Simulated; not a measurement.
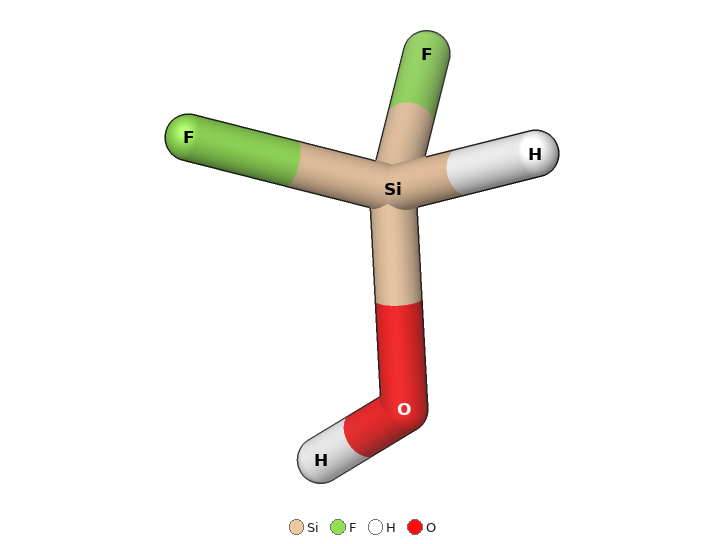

The picture shows a molecular structure as a stick model.

The geometry was computed by an optimisation with PBE0-D4/def2-TZVP.

**Which formula does it have?**

F₂H₂OSi, 6 atoms: 2 fluorine, 2 hydrogen, 1 oxygen and 1 silicon.

**What is the point group of this geometry?**

Cs.

More results for the same structure follow; atom numbers are the same in all pictures, views and colours differ.

## Geometry

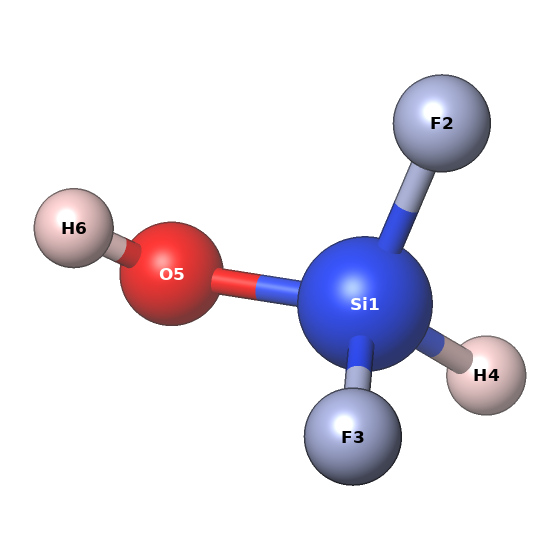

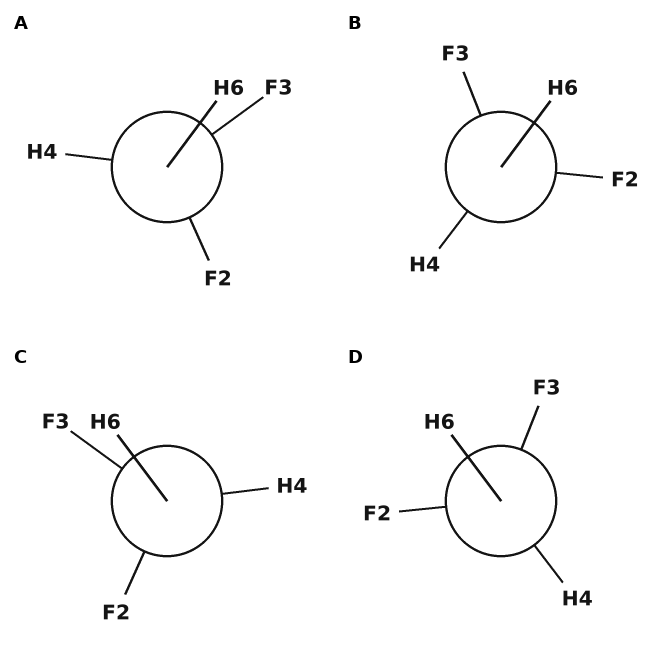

Distant atoms are faded towards the background colour. Bonds that would overlap in a projection are set slightly apart.

**Which Newman projection shows the view along O5–Si1, with O5 in front?**

D. The torsion angle H6–O5–Si1–F2 is −59°, synclinal (gauche).

## Dipole moment

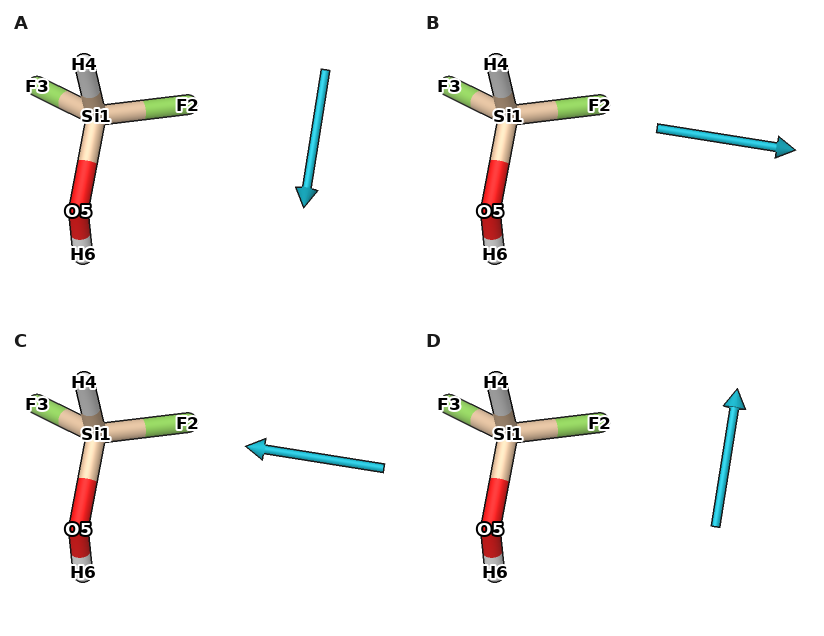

The same molecule four times, each with an arrow. Method: RKS PBE0-D4/def2-TZVP.

**Which arrow points along the dipole moment, from the negative to the positive end?**

A. The dipole moment is 1.20 D; it points from the side of H4 to the side of H6 (the outermost atoms at the two ends).

## Vibrations

Harmonic vibrations computed with RKS PBE0-D4/def2-TZVP at a stationary point of the same level.

**How many vibrational modes are there, and where do they lie?**

12 modes: 176, 311, 331, 396, 757, 832, 840, 889, 963, 1006, 2352, 3927 cm⁻¹.

## Electronic properties

Properties computed with RKS PBE0-D4/def2-TZVPP.

**What is the HOMO energy (Kohn–Sham orbital)?**

−10.36 eV.

**Estimate the LUMO energy (Kohn–Sham orbital).**

0.56 eV.

Wall-clock times with 6 atoms in the input: PBE0-D4/def2-TZVPP, 1.8 s; PBE0-D4/def2-TZVP relaxation, 9 s; PBE0-D4/def2-TZVP vibrational analysis, 35 s. They ran on 4 threads of Arm Neoverse V1. Launch command: `dft run in.yaml --threads 4 --pin off --events-out ev --progress --plain --max-ram 9574MiB`. The times give a sense of scale, and aren't a controlled comparison. The hosts were shared, and the program was a development build.
